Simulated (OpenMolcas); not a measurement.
# A workflow on MgH2 (SMILES [MgH2])

Wanted: a single-point energy (HF/STO-3G), then a single-point energy (CASSCF(4,6)/STO-3G), then a single-point energy (CASPT2(4,6)/STO-3G), then a single-point energy, then the energy (SC-NEVPT2(4,6)/STO-3G), then the energy, then a single-point energy (MC-PDFT[tPBE](4,6)/STO-3G) of MgH2. 

The results are computed with OpenMolcas 26.06.

3 further runs of the same task are left out: 1 for a known fault of the program, 2 set aside as unsound or not needed.

## Step 1: The system as given

MgH2 has 3 atoms, charge 0, and is taken as a singlet. SMILES: `[MgH2]`. One bond was lengthened or shortened from a relaxed shape.

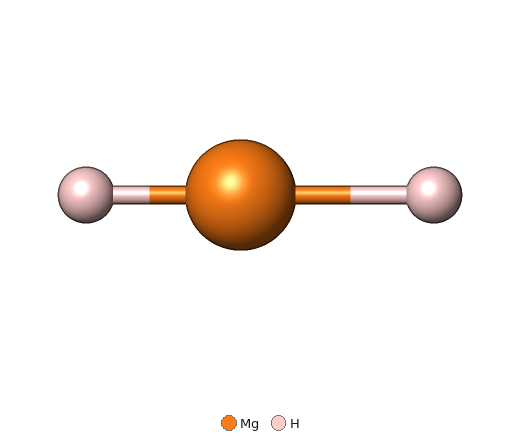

The structure, seen from a chosen angle (magnesium orange, hydrogen pink).

## Step 2: The energy at HF/STO-3G (run 1)

mol.xyz

```xyz
3

Mg     0.153562     0.356278     0.122385
H      0.767222     1.781228     0.611685
H     -0.613810    -1.424970    -0.489360
```

step1.input

```
&GATEWAY
  BasLib=$CurrDir
  Coord=mol.xyz
  Basis=STO-3G
  Group=NoSym

&SEWARD

&SCF
  PrOrbitals=1 1
```

The basis set STO-3G is read from a file made from the Basis Set Exchange's data (not shown).

Run with:

```bash
$ export MOLCAS_MEM=1860
$ pymolcas step1.input > step1.log
```

What it wrote:

```text
--- Start Module: gateway ---
[...]
--- Stop Module: gateway /rc=_RC_ALL_IS_WELL_ ---
--- Start Module: seward ---
[...]
      Basis functions           11
--- Stop Module: seward /rc=_RC_ALL_IS_WELL_ ---
--- Start Module: scf ---
[...]
       Convergence after   7 Iterations
[...]
::    Total SCF energy                               -198.1532829600
[...]
      Total spin, S                                     0.0000000000
[...]
      Total electronic charge=   14.000000
      Total            charge=   -0.000000
[...]
      Dipole Moment (debye):
      Origin of the operator (angstrom)=    0.1476    0.3425    0.1176
                   X=  4.0120E-01               Y=  9.3001E-01               Z=  3.1960E-01           Total=  1.0621E+00
      Quadrupole Moment (debye*angstrom):
[...]
--- Stop Module: scf /rc=_RC_ALL_IS_WELL_ ---
[...]
```

Run time: 1.6 s. Hardware: 1 thread of Arm Neoverse V1, shared host; peak memory 0.37 GiB.

## Step 3: A single-point energy at CASSCF(4,6)/STO-3G (run 2)

mol.xyz is that of step 2.

step2.inp

```
&GATEWAY
  BASLIB=$CurrDir
  COORD=mol.xyz
  BASIS=STO-3G
  GROUP=NoSym

&SEWARD

&RASSCF
  FILEORB=$CurrDir/step1.ScfOrb
  SPIN=1
  NACTEL=4 0 0
  INACTIVE=5
  RAS2=6
  ORBLISTING=Nothing
```

The basis set STO-3G is read from a file made from the Basis Set Exchange's data (not shown).

Run with:

```bash
$ export MOLCAS_MEM=1860
$ pymolcas step2.inp > step2.log
```

What it wrote:

```text
--- Start Module: gateway ---
[...]
--- Stop Module: gateway /rc=_RC_ALL_IS_WELL_ ---
--- Start Module: seward ---
[...]
      Basis functions           11
--- Stop Module: seward /rc=_RC_ALL_IS_WELL_ ---
--- Start Module: rasscf ---
[...]
      Number of active orbitals                  6
[...]
      Spin quantum number                      0.0
[...]
      Active orbitals                            6
[...]
      Number of CSFs                           105
[...]
      Number of root(s) required                 1
[...]
      Convergence after  7 iterations
[...]
      printout of CI-coefficients larger than  0.05 for root  1
      energy=    -198.199019
      conf/sym  111111     Coeff  Weight
             1  220000  -0.97441 0.94948
             4  202000   0.17363 0.03015
             6  022000   0.05291 0.00280
            18  udu00d  -0.05120 0.00262
            21  02u00d  -0.07028 0.00494
            48  020002   0.06075 0.00369
      Natural orbitals and occupation numbers for root  1
      sym 1:   1.969323   1.928673   0.077376   0.002200   0.002200   0.020228
      ************************************************************************************************************************
      *                                                    Final results                                                     *
[...]
::    RASSCF root number  1 Total energy:   -198.19901893
[...]
      Total electronic charge=   14.000000
      Total            charge=   -0.000000
[...]
      Dipole Moment (debye):
      Origin of the operator (angstrom)=    0.1476    0.3425    0.1176
                   X=  2.1125E-01               Y=  4.8924E-01               Z=  1.6820E-01           Total=  5.5882E-01
      Quadrupole Moment (debye*angstrom):
[...]
--- Stop Module: rasscf /rc=_RC_ALL_IS_WELL_ ---
[...]
```

Run time: 1.7 s. Hardware: 1 thread of Arm Neoverse V1, shared host; peak memory 0.37 GiB.

## Step 4: A single-point energy at CASPT2(4,6)/STO-3G (run 3)

mol.xyz is that of step 3.

step3.inp

```
>>> EXPORT MOLCAS_PRINT=2
&gateway
baslib=$CurrDir
coord=mol.xyz
basis=STO-3G
group=NoSym
&seward
&rasscf
fileorb=$CurrDir/step2.RasOrb
spin=1
nactel=4 0 0
inactive=5
ras2=6
orblisting=Nothing
&caspt2
ipea=0.25
imaginary=0.1
frozen=1
```

The basis set STO-3G is read from a file made from the Basis Set Exchange's data (not shown).

Run with:

```bash
$ export MOLCAS_MEM=1860
$ pymolcas step3.inp > step3.log
```

What it wrote:

```text
--- Start Module: gateway ---
[...]
--- Stop Module: gateway /rc=_RC_ALL_IS_WELL_ ---
[...]
      Basis functions           11
[...]
      Number of active orbitals                  6
[...]
      Spin quantum number                      0.0
[...]
      Active orbitals                            6
[...]
      Number of CSFs                           105
[...]
      Number of root(s) required                 1
[...]
      Convergence after  4 iterations
[...]
      printout of CI-coefficients larger than  0.05 for root  1
      energy=    -198.199019
      conf/sym  111111     Coeff  Weight
             1  220000  -0.97441 0.94948
             4  202000   0.17363 0.03015
             6  022000   0.05291 0.00280
            18  udu00d  -0.05120 0.00262
            21  02u00d  -0.07028 0.00494
            48  020002   0.06075 0.00369
      Natural orbitals and occupation numbers for root  1
      sym 1:   1.969323   1.928673   0.077376   0.002200   0.002200   0.020228
      ************************************************************************************************************************
      *                                                    Final results                                                     *
[...]
::    RASSCF root number  1 Total energy:   -198.19901893
[...]
      Total electronic charge=   14.000000
      Total            charge=   -0.000000
[...]
      Dipole Moment (debye):
      Origin of the operator (angstrom)=    0.1476    0.3425    0.1176
                   X=  2.1125E-01               Y=  4.8924E-01               Z=  1.6820E-01           Total=  5.5882E-01
      Quadrupole Moment (debye*angstrom):
[...]
      E2 (Variational):          -0.0173112516
      Total energy:            -198.2163301863
[...]
      Reference weight:           0.99671
[...]
::    CASPT2 Root  1     Total energy:   -198.21633019
[...]
```

Wall time 1.8 s (1 thread of Arm Neoverse V1, shared host); peak memory 0.37 GiB.

## Step 5: The energy at CASPT2[IPEA 0](4,6)/STO-3G (run 4)

mol.xyz is that of step 4.

step4.input

```
>>> EXPORT MOLCAS_PRINT=2
&GATEWAY
BASLIB=$CurrDir
COORD=mol.xyz
BASIS=STO-3G
GROUP=NoSym
&SEWARD
&RASSCF
FILEORB=$CurrDir/step2.RasOrb
SPIN=1
NACTEL=4 0 0
INACTIVE=5
RAS2=6
ORBLISTING=Nothing
&CASPT2
IPEA=0
IMAGINARY=0.1
FROZEN=1
```

The basis set STO-3G is read from a file made from the Basis Set Exchange's data (not shown).

Run with:

```bash
$ export MOLCAS_MEM=1860
$ pymolcas step4.input > step4.log
```

What it wrote:

```text
--- Start Module: gateway ---
[...]
--- Stop Module: gateway /rc=_RC_ALL_IS_WELL_ ---
[...]
      Basis functions           11
[...]
      Number of active orbitals                  6
[...]
      Spin quantum number                      0.0
[...]
      Active orbitals                            6
[...]
      Number of CSFs                           105
[...]
      Number of root(s) required                 1
[...]
      Convergence after  4 iterations
[...]
      printout of CI-coefficients larger than  0.05 for root  1
      energy=    -198.199019
      conf/sym  111111     Coeff  Weight
             1  220000  -0.97441 0.94948
             4  202000   0.17363 0.03015
             6  022000   0.05291 0.00280
            18  udu00d  -0.05120 0.00262
            21  02u00d  -0.07028 0.00494
            48  020002   0.06075 0.00369
      Natural orbitals and occupation numbers for root  1
      sym 1:   1.969323   1.928673   0.077376   0.002200   0.002200   0.020228
      ************************************************************************************************************************
      *                                                    Final results                                                     *
[...]
::    RASSCF root number  1 Total energy:   -198.19901893
[...]
      Total electronic charge=   14.000000
      Total            charge=   -0.000000
[...]
      Dipole Moment (debye):
      Origin of the operator (angstrom)=    0.1476    0.3425    0.1176
                   X=  2.1125E-01               Y=  4.8924E-01               Z=  1.6820E-01           Total=  5.5882E-01
      Quadrupole Moment (debye*angstrom):
[...]
      E2 (Variational):          -0.0173410960
      Total energy:            -198.2163600307
[...]
      Reference weight:           0.99669
[...]
::    CASPT2 Root  1     Total energy:   -198.21636003
[...]
```

Wall time 1.8 s (1 thread of Arm Neoverse V1, shared host); peak memory 0.37 GiB.

## Step 6: The energy at SC-NEVPT2(4,6)/STO-3G (run 5)

mol.xyz is that of step 5.

step5.inp

```
* H2Mg NEVPT2
>>> EXPORT MOLCAS_PRINT=2

&GATEWAY
  BasLib=$CurrDir
  Coord=mol.xyz
  Basis=STO-3G
  Group=NoSym

&SEWARD

&RASSCF
  FileOrb=$CurrDir/step2.RasOrb
  Spin=1
  Nactel=4 0 0
  Inactive=5
  Ras2=6
  OrbListing=Nothing

&CASPT2
  SC-NEVPT2
  Frozen=1
```

The basis set STO-3G is read from a file made from the Basis Set Exchange's data (not shown).

Run with:

```bash
$ export MOLCAS_MEM=1860
$ pymolcas step5.inp > step5.log
```

What it wrote:

```text
--- Start Module: gateway ---
[...]
      Basis functions           11
[...]
      Number of active orbitals                  6
[...]
      Spin quantum number                      0.0
[...]
      Active orbitals                            6
[...]
      Number of CSFs                           105
[...]
      Number of root(s) required                 1
[...]
      Convergence after  4 iterations
[...]
      printout of CI-coefficients larger than  0.05 for root  1
      energy=    -198.199019
      conf/sym  111111     Coeff  Weight
             1  220000  -0.97441 0.94948
             4  202000   0.17363 0.03015
             6  022000   0.05291 0.00280
            18  udu00d  -0.05120 0.00262
            21  02u00d  -0.07028 0.00494
            48  020002   0.06075 0.00369
      Natural orbitals and occupation numbers for root  1
      sym 1:   1.969323   1.928673   0.077376   0.002200   0.002200   0.020228
      ************************************************************************************************************************
      *                                                    Final results                                                     *
[...]
::    RASSCF root number  1 Total energy:   -198.19901893
[...]
      Total electronic charge=   14.000000
      Total            charge=   -0.000000
[...]
      Dipole Moment (debye):
      Origin of the operator (angstrom)=    0.1476    0.3425    0.1176
                   X=  2.1125E-01               Y=  4.8924E-01               Z=  1.6820E-01           Total=  5.5882E-01
      Quadrupole Moment (debye*angstrom):
[...]
      E2 (Variational):          -0.0163636166
[...]
      E2 (Variational):          -0.0163392563
      Total energy:            -198.2153581910
[...]
      Reference weight:           0.99702
[...]
::    SC-NEVPT2 Root  1     Total energy:   -198.21535819
[...]
```

It took 1.8 s on 1 thread of Arm Neoverse V1, shared host; peak memory 0.37 GiB.

## Step 7: The energy at PC-NEVPT2(4,6)/STO-3G (run 6)

mol.xyz is that of step 6.

step6.inp

```
&GATEWAY
 BasLib = $CurrDir
 Coord = mol.xyz
 Basis = STO-3G
 Group = NoSym

&SEWARD

&RASSCF
 FileOrb = $CurrDir/step2.RasOrb
 Spin = 1
 Nactel = 4 0 0
 Inactive = 5
 Ras2 = 6
 OrbListing = Nothing

&CASPT2
 PC-NEVPT2
 Frozen = 1
```

The basis set STO-3G is read from a file made from the Basis Set Exchange's data (not shown).

Run with:

```bash
$ export MOLCAS_MEM=1860
$ pymolcas step6.inp > step6.log
```

What it wrote:

```text
--- Start Module: gateway ---
[...]
      Basis functions           11
[...]
      Number of active orbitals                  6
[...]
      Spin quantum number                      0.0
[...]
      Active orbitals                            6
[...]
      Number of CSFs                           105
[...]
      Number of root(s) required                 1
[...]
      Convergence after  4 iterations
[...]
      printout of CI-coefficients larger than  0.05 for root  1
      energy=    -198.199019
      conf/sym  111111     Coeff  Weight
             1  220000  -0.97441 0.94948
             4  202000   0.17363 0.03015
             6  022000   0.05291 0.00280
            18  udu00d  -0.05120 0.00262
            21  02u00d  -0.07028 0.00494
            48  020002   0.06075 0.00369
      Natural orbitals and occupation numbers for root  1
      sym 1:   1.969323   1.928673   0.077376   0.002200   0.002200   0.020228
      ************************************************************************************************************************
      *                                                    Final results                                                     *
[...]
::    RASSCF root number  1 Total energy:   -198.19901893
[...]
      Total electronic charge=   14.000000
      Total            charge=   -0.000000
[...]
      Dipole Moment (debye):
      Origin of the operator (angstrom)=    0.1476    0.3425    0.1176
                   X=  2.1125E-01               Y=  4.8924E-01               Z=  1.6820E-01           Total=  5.5882E-01
      Quadrupole Moment (debye*angstrom):
[...]
      E2 (Variational):          -0.0163636166
[...]
      E2 (Variational):          -0.0163392563
      Total energy:            -198.2153581910
[...]
      Reference weight:           0.99702
[...]
::    PC-NEVPT2 Root  1     Total energy:   -198.21538255
[...]
```

It took 1.8 s on 1 thread of Arm Neoverse V1, shared host; peak memory 0.37 GiB.

## Step 8: A single-point energy at MC-PDFT[tPBE](4,6)/STO-3G (run 7)

mol.xyz is that of step 7.

step7.input

```
>>> EXPORT MOLCAS_PRINT=2

&GATEWAY
 BasLib=$CurrDir
 Coord=mol.xyz
 Basis=STO-3G
 Group=NoSym

&SEWARD

&RASSCF
 FileOrb=$CurrDir/step2.RasOrb
 Spin=1
 Nactel=4 0 0
 Inactive=5
 Ras2=6
 OrbListing=Nothing

&MCPDFT
 KSDFT=T:PBE
```

The basis set STO-3G is read from a file made from the Basis Set Exchange's data (not shown).

Run with:

```bash
$ export MOLCAS_MEM=1860
$ pymolcas step7.input > step7.log
```

What it wrote:

```text
--- Start Module: gateway ---
[...]
--- Stop Module: gateway /rc=_RC_ALL_IS_WELL_ ---
[...]
      Basis functions           11
[...]
--- Start Module: rasscf ---
[...]
      Number of active orbitals                  6
[...]
      Spin quantum number                      0.0
[...]
      Active orbitals                            6
[...]
      Number of CSFs                           105
[...]
      Number of root(s) required                 1
[...]
      Convergence after  4 iterations
[...]
      printout of CI-coefficients larger than  0.05 for root  1
      energy=    -198.199019
      conf/sym  111111     Coeff  Weight
             1  220000  -0.97441 0.94948
             4  202000   0.17363 0.03015
             6  022000   0.05291 0.00280
            18  udu00d  -0.05120 0.00262
            21  02u00d  -0.07028 0.00494
            48  020002   0.06075 0.00369
      Natural orbitals and occupation numbers for root  1
      sym 1:   1.969323   1.928673   0.077376   0.002200   0.002200   0.020228
      ************************************************************************************************************************
      *                                                    Final results                                                     *
[...]
::    RASSCF root number  1 Total energy:   -198.19901893
[...]
      Total electronic charge=   14.000000
      Total            charge=   -0.000000
[...]
      Dipole Moment (debye):
      Origin of the operator (angstrom)=    0.1476    0.3425    0.1176
                   X=  2.1125E-01               Y=  4.8924E-01               Z=  1.6820E-01           Total=  5.5882E-01
      Quadrupole Moment (debye*angstrom):
[...]
--- Stop Module: rasscf /rc=_RC_ALL_IS_WELL_ ---
--- Start Module: mcpdft ---
[...]
::    MCPDFT root number  1 Total energy:   -198.51004478
[...]
```

Wall time 1.9 s (1 thread of Arm Neoverse V1, shared host); peak memory 0.37 GiB.

## Step 9: Outcome

| quantity | value |
| --- | --- |
| run 1, HF/STO-3G: total energy | -198.15328 Eh |
| run 1, HF/STO-3G: dipole moment | 1.06 D |
| run 1, HF/STO-3G: HOMO energy | -5.62 eV |
| run 1, HF/STO-3G: LUMO energy | 10.12 eV |
| run 1, HF/STO-3G: HOMO–LUMO gap | 15.75 eV |
| run 2, CASSCF(4,6)/STO-3G: total energy | -198.19902 Eh |
| run 2, CASSCF(4,6)/STO-3G: dipole moment (CASSCF density) | 0.56 D |
| run 3, CASPT2(4,6)/STO-3G: total energy | -198.21633 Eh |
| run 3, CASPT2(4,6)/STO-3G: dipole moment (CASSCF density) | 0.56 D |
| run 4, CASPT2[IPEA 0](4,6)/STO-3G: total energy | -198.21636 Eh |
| run 4, CASPT2[IPEA 0](4,6)/STO-3G: dipole moment (CASSCF density) | 0.56 D |
| run 5, SC-NEVPT2(4,6)/STO-3G: total energy | -198.21536 Eh |
| run 5, SC-NEVPT2(4,6)/STO-3G: dipole moment (CASSCF density) | 0.56 D |
| run 6, PC-NEVPT2(4,6)/STO-3G: total energy | -198.21538 Eh |
| run 6, PC-NEVPT2(4,6)/STO-3G: dipole moment (CASSCF density) | 0.56 D |
| run 7, MC-PDFT[tPBE](4,6)/STO-3G: total energy | -198.51004 Eh |
| run 7, MC-PDFT[tPBE](4,6)/STO-3G: dipole moment (CASSCF density) | 0.56 D |

In words: Mulliken charges (run 4, CASPT2[IPEA 0](4,6)/STO-3G) of the CASSCF density run from -0.35 on H2 to +0.69 on Mg1; they depend strongly on the basis. Mulliken charges (run 6, PC-NEVPT2(4,6)/STO-3G) of the CASSCF density run from -0.35 on H2 to +0.69 on Mg1; they depend strongly on the basis. Mulliken charges (run 7, MC-PDFT[tPBE](4,6)/STO-3G) of the CASSCF density run from -0.35 on H2 to +0.69 on Mg1; they depend strongly on the basis.
